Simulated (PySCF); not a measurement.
**Run report: C₂H₃NO₃Si, geometry relaxation**

The run: geometry relaxation of C₂H₃NO₃Si. Method and program: PBE0-D3(BJ)/def2-SVP geometry optimisation, gas phase (PySCF 2.14.0).

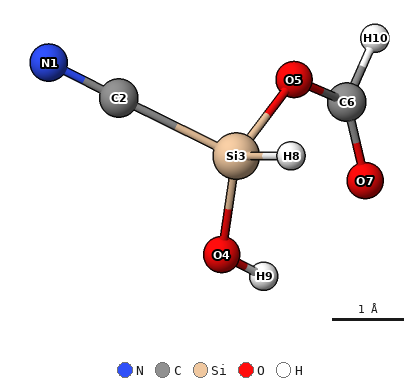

**Figure 1.** The starting structure (ball-and-stick view, seen at a tilt; atoms are numbered from 1 in the order of the input). Bond lengths as drawn: C–H 1.11 Å, C–N 1.12 Å, C–O 1.20 to 1.30 Å, C–Si 1.86 Å, H–O 0.93 Å, H–Si 1.44 Å and O–Si 1.58 to 1.70 Å.

## Input file
```
{"job": {"xc": "PBE0", "basis": "def2-SVP", "d3": "d3bj", "grid": 1, "shake": 0.01, "kind": "geom"}, "charge": 0, "multiplicity": 1}
N     -1.021570     3.174410     0.208980
C     -0.915240     2.061630     0.269160
Si    -0.761660     0.213400     0.429550
O     -1.373150    -0.457900    -0.863180
O      0.922350    -0.006000     0.469460
C      1.589570    -0.921480    -0.158570
O      1.127430    -1.783930    -0.844680
H     -1.219180    -0.277810     1.704830
H     -0.972600    -1.197600    -1.267780
H      2.674490    -0.825630     0.031180
```

The first line tells a small driver script what to run in PySCF; the rest is the geometry in Å.

Machine: 1 CPU thread, shared host.

Command:
```bash
OMP_NUM_THREADS=1 python <driver script> task.json out
```

## Log
```
step   0  E = -647.13413282  max force = 0.114112
step   1  E = -647.14345188  max force = 0.013841
step   2  E = -647.14390571  max force = 0.004118
step   3  E = -647.14237080  max force = 0.014304
step   4  E = -647.14371319  max force = 0.006861
step   5  E = -647.14410241  max force = 0.002932
step   6  E = -647.14417133  max force = 0.001150
step   7  E = -647.14418691  max force = 0.002282
step   8  E = -647.14422913  max force = 0.001772
step   9  E = -647.14425316  max force = 0.001125
step  10  E = -647.14429444  max force = 0.000998
step  11  E = -647.14432424  max force = 0.001213
step  12  E = -647.14439186  max force = 0.001366
step  13  E = -647.14452446  max force = 0.001155
step  14  E = -647.14444001  max force = 0.007007
step  15  E = -647.14450749  max force = 0.003957
step  16  E = -647.14458155  max force = 0.001210
step  17  E = -647.14461406  max force = 0.000820
step  18  E = -647.14465303  max force = 0.000860
step  19  E = -647.14469456  max force = 0.001143
step  20  E = -647.14474024  max force = 0.001129
step  21  E = -647.14481004  max force = 0.001290
step  22  E = -647.14490449  max force = 0.000961
step  23  E = -647.14493660  max force = 0.000371
step  24  E = -647.14494596  max force = 0.000438
optimisation converged
```

## Trajectory as extended XYZ (Å, eV, eV/Å), 10 of the 25 frames kept, from step=0 to step=24
```
10
Properties=species:S:1:pos:R:3:forces:R:3 step=0 energy=-17609.41669
N    -1.0216    3.1744    0.2090   -0.5107   5.6195  -0.3403
C    -0.9152    2.0616    0.2692    0.3583  -5.8679   0.4926
Si   -0.7617    0.2134    0.4295    1.1380   1.0412   0.6310
O    -1.3732   -0.4579   -0.8632   -1.8699   0.8176  -0.7144
O     0.9224   -0.0060    0.4695   -0.5455   1.1624   0.7581
C     1.5896   -0.9215   -0.1586    1.1869  -0.6429  -0.2205
O     1.1274   -1.7839   -0.8447   -0.4672  -0.5622  -0.5226
H    -1.2192   -0.2778    1.7048   -0.4387  -0.0893   0.6357
H    -0.9726   -1.1976   -1.2678    0.9556  -1.5140  -0.7199
H     2.6745   -0.8256    0.0312    0.1933   0.0355   0.0002
10
Properties=species:S:1:pos:R:3:forces:R:3 step=3 energy=-17609.64086
N    -1.1778    3.0366    0.2658   -0.1023   0.5838  -0.0259
C    -1.0268    1.8931    0.3070    0.1254  -0.7355   0.1078
Si   -0.7523    0.0593    0.4029   -0.1111   0.1222  -0.0097
O    -1.3621   -0.6260   -0.9432   -0.6068   0.5995   0.1359
O     0.9424   -0.1043    0.4253    0.5396   0.3597   0.2391
C     1.5735   -1.0837   -0.2097   -0.4776   0.3171   0.1734
O     0.9720   -1.9206   -0.8238    0.5105  -0.7345  -0.4086
H    -1.2509   -0.4806    1.6837   -0.0379   0.0805   0.0160
H    -0.8001   -1.3417   -1.2476    0.3502  -0.5576  -0.2169
H     2.6794   -1.0237   -0.1049   -0.1901  -0.0352  -0.0112
10
Properties=species:S:1:pos:R:3:forces:R:3 step=5 energy=-17609.68798
N    -1.1531    3.0401    0.2780   -0.0525   0.1030   0.0077
C    -1.0209    1.8904    0.3190    0.0871  -0.1437  -0.0021
Si   -0.7576    0.0595    0.4017   -0.0613   0.0382   0.0389
O    -1.3963   -0.6155   -0.9380   -0.1508   0.1176  -0.0036
O     0.9370   -0.1180    0.4232    0.1200   0.0394  -0.0268
C     1.5888   -1.0853   -0.2168   -0.0434   0.0506   0.1082
O     1.0628   -1.9511   -0.8619    0.0357  -0.0741  -0.0632
H    -1.2709   -0.4540    1.6877   -0.0017   0.0113   0.0000
H    -0.8769   -1.3632   -1.2669    0.1013  -0.1344  -0.0366
H     2.6846   -0.9943   -0.0706   -0.0345  -0.0079  -0.0225
10
Properties=species:S:1:pos:R:3:forces:R:3 step=8 energy=-17609.69143
N    -1.1920    3.0472    0.2827    0.0014  -0.0259  -0.0018
C    -1.0161    1.9018    0.3035   -0.0088   0.0413  -0.0106
Si   -0.7490    0.0750    0.3835    0.0217  -0.0279  -0.0045
O    -1.4029   -0.6172   -0.9442    0.0911  -0.0363   0.0021
O     0.9530   -0.0917    0.3864   -0.0636   0.0208  -0.0116
C     1.5867   -1.0979   -0.2041    0.0293  -0.0523  -0.0451
O     1.0530   -1.9896   -0.8099   -0.0213   0.0416   0.0355
H    -1.2454   -0.4293    1.6795    0.0029  -0.0052   0.0012
H    -0.8733   -1.3751   -1.2498   -0.0639   0.0416   0.0233
H     2.6835   -1.0146   -0.0721    0.0112   0.0023   0.0114
10
Properties=species:S:1:pos:R:3:forces:R:3 step=11 energy=-17609.69402
N    -1.2374    3.0568    0.2486    0.0169   0.0145  -0.0137
C    -1.0170    1.9195    0.2642   -0.0350  -0.0370   0.0112
Si   -0.7209    0.0971    0.3583   -0.0111   0.0100   0.0056
O    -1.3939   -0.6063   -0.9519   -0.0465   0.0624  -0.0204
O     0.9793   -0.0483    0.3293    0.0589   0.0225   0.0323
C     1.5908   -1.1137   -0.1781   -0.0349   0.0292  -0.0004
O     1.0262   -2.0424   -0.6913    0.0322  -0.0482  -0.0107
H    -1.1931   -0.4032    1.6655    0.0132  -0.0046   0.0016
H    -0.9280   -1.4136   -1.2187    0.0186  -0.0466   0.0023
H     2.6913   -1.0374   -0.0704   -0.0124  -0.0022  -0.0078
10
Properties=species:S:1:pos:R:3:forces:R:3 step=13 energy=-17609.69947
N    -1.2922    3.0503    0.2001    0.0167   0.0057  -0.0110
C    -1.0379    1.9203    0.2239   -0.0200   0.0076   0.0358
Si   -0.6871    0.1109    0.3261   -0.0157  -0.0147   0.0104
O    -1.3933   -0.5844   -0.9720   -0.0157  -0.0082  -0.0310
O     1.0150    0.0128    0.2534    0.0439  -0.0297  -0.0511
C     1.6072   -1.1108   -0.1435    0.0267   0.0497   0.0531
O     1.0245   -2.0995   -0.4997   -0.0594   0.0060   0.0105
H    -1.1075   -0.4078    1.6439   -0.0019  -0.0041  -0.0047
H    -1.0420   -1.4629   -1.1757    0.0137  -0.0140   0.0057
H     2.7107   -1.0205   -0.1009    0.0117   0.0017  -0.0178
10
Properties=species:S:1:pos:R:3:forces:R:3 step=16 energy=-17609.70102
N    -1.2923    3.0510    0.2041    0.0136   0.0018  -0.0078
C    -1.0403    1.9204    0.2267   -0.0149  -0.0046   0.0202
Si   -0.6855    0.1109    0.3233   -0.0285  -0.0283  -0.0062
O    -1.3869   -0.5881   -0.9765   -0.0114   0.0194  -0.0164
O     1.0180    0.0194    0.2486    0.0622   0.0370  -0.0314
C     1.6028   -1.1087   -0.1412   -0.0298   0.0196   0.0381
O     1.0063   -2.0967   -0.4782    0.0068  -0.0339   0.0042
H    -1.1040   -0.4106    1.6405   -0.0008  -0.0055  -0.0036
H    -1.0283   -1.4647   -1.1775    0.0051  -0.0020   0.0170
H     2.7075   -1.0245   -0.1144   -0.0023  -0.0036  -0.0140
10
Properties=species:S:1:pos:R:3:forces:R:3 step=19 energy=-17609.70409
N    -1.2848    3.0519    0.2094   -0.0012   0.0000  -0.0017
C    -1.0449    1.9186    0.2274   -0.0045   0.0003  -0.0062
Si   -0.6821    0.1103    0.3080    0.0187  -0.0079   0.0355
O    -1.3879   -0.5876   -0.9910    0.0435   0.0116  -0.0204
O     1.0267    0.0433    0.2163   -0.0366   0.0348  -0.0588
C     1.5963   -1.1053   -0.1273    0.0173  -0.0562   0.0525
O     0.9863   -2.1112   -0.3808   -0.0055   0.0365  -0.0055
H    -1.0877   -0.4205    1.6251    0.0056  -0.0141  -0.0042
H    -1.0260   -1.4650   -1.1833   -0.0381  -0.0106   0.0145
H     2.7014   -1.0260   -0.1484    0.0007   0.0056  -0.0057
10
Properties=species:S:1:pos:R:3:forces:R:3 step=21 energy=-17609.70724
N    -1.2842    3.0488    0.2029   -0.0153  -0.0019   0.0035
C    -1.0508    1.9142    0.2175    0.0032   0.0031  -0.0112
Si   -0.6726    0.1087    0.2880    0.0222   0.0119   0.0311
O    -1.3926   -0.5874   -1.0049    0.0609   0.0130  -0.0152
O     1.0381    0.0739    0.1694   -0.0664   0.0068  -0.0386
C     1.5974   -1.0970   -0.1058    0.0317  -0.0467   0.0335
O     0.9744   -2.1117   -0.2827   -0.0072   0.0305  -0.0218
H    -1.0559   -0.4341    1.6065    0.0133  -0.0109   0.0010
H    -1.0589   -1.4783   -1.1821   -0.0471  -0.0136   0.0137
H     2.7022   -1.0286   -0.1534    0.0046   0.0078   0.0041
10
Properties=species:S:1:pos:R:3:forces:R:3 step=24 energy=-17609.71093
N    -1.3263    3.0357    0.2103   -0.0130  -0.0043   0.0038
C    -1.0664    1.9067    0.2129    0.0163   0.0017   0.0000
Si   -0.6539    0.1084    0.2675   -0.0140  -0.0088   0.0006
O    -1.3957   -0.5795   -1.0168   -0.0027   0.0006  -0.0079
O     1.0513    0.0983    0.1157    0.0225   0.0040   0.0049
C     1.6164   -1.0846   -0.0952   -0.0147   0.0121  -0.0013
O     0.9920   -2.1035   -0.2365    0.0056  -0.0065  -0.0001
H    -0.9987   -0.4545    1.5884   -0.0007   0.0006   0.0012
H    -1.1433   -1.5007   -1.1637    0.0010  -0.0004   0.0056
H     2.7219   -1.0179   -0.1270   -0.0004   0.0010  -0.0068
```

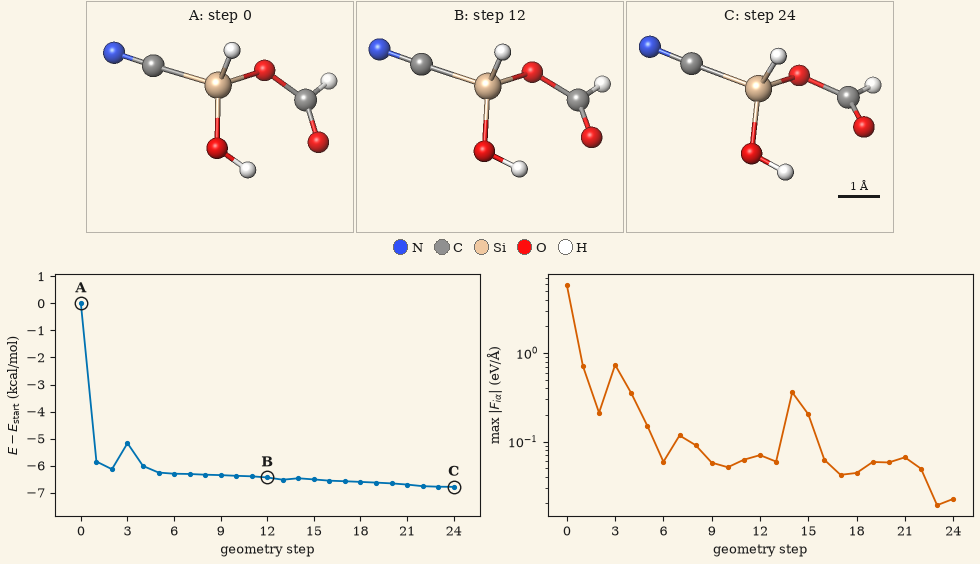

**Figure 2.** Frames of the relaxation (ball-and-stick view, seen at a tilt) above the curves, on which the letters mark them (steps are counted from 0).

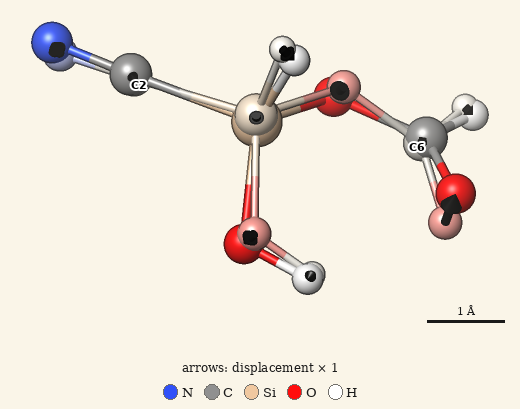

**Figure 3.** Start (faint) and end (solid) with the displacements as black arrows, at true length (ball-and-stick view, seen at a tilt). The two geometries are laid on each other by the best rigid fit. The energy falls by 6.79 kcal/mol in 24 geometry steps. Largest force component: 5.9 eV/Å at the start, 0.022 eV/Å at the end. The largest move after the best rigid fit is that of O7, 0.58 Å. Largest moves by element: O 0.58 Å, N 0.29 Å, H 0.26 Å, Si 0.20 Å, C 0.11 Å. Among the contacts that change: Si3–O4 1.580 → 1.635 Å, N1–C2 1.119 → 1.159 Å, Si3–H8 1.441 → 1.477 Å, O4–H9 0.933 → 0.966 Å. Among the angles that change: Si3–O5–C6 126.2° → 116.3°, Si3–O4–H9 121.7° → 113.7°, O5–Si3–H8 104.5° → 108.0°. (Atoms are counted from 1 in the order of the input.)

## Summary

```csv
quantity,value
outcome,converged
total energy,−647.144946 hartree
dipole moment,3.26 D
point group,C1
wall time,2.4 min
peak memory,0.51 GiB
```

Hardware used: one thread of Arm Neoverse V1. The machine was shared with other jobs.
